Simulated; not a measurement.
# Te on the As site in BAs: how the atoms around it move

Te on the As site in BAs, a crystal with space group F4̄3m: charge state −1, in a supercell of 54 atoms. The atoms were relaxed with r²SCAN.

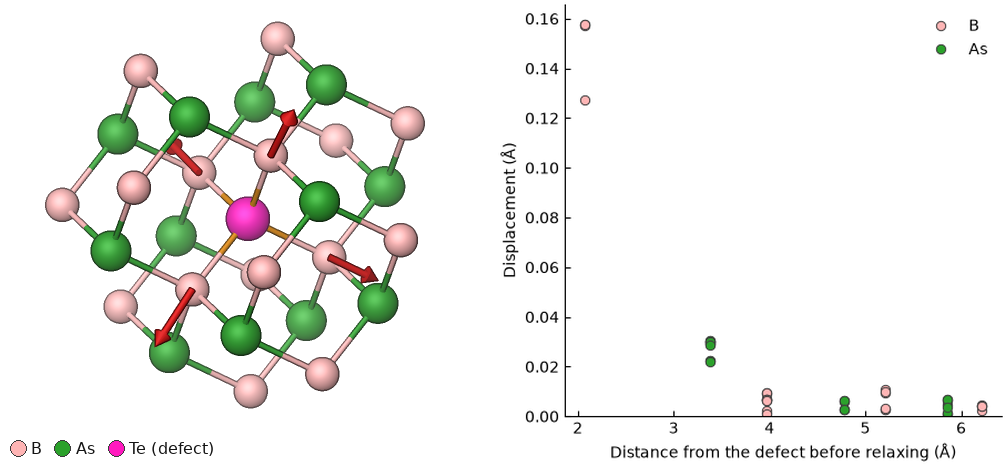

Left: the surroundings of the defect before relaxing, with arrows 10 times as long as the displacements. Right: how far each other atom moves.

The nearest neighbours of the Te atom are four B. Their distance from it grows from 2.07 to 2.22 Å on average. The largest displacement of another atom is 0.16 Å; beyond 5.1 Å, half the shortest distance between a defect and its periodic image, no atom moves by more than 0.02 Å.

Cost of the run (relaxation of atoms, r2SCAN, B27TeAs26, 54 atoms, charge -1, k-mesh 2×2×2, cutoff 500 eV): 4.8 min of wall time on 4 threads of Arm Neoverse V2, shared host.
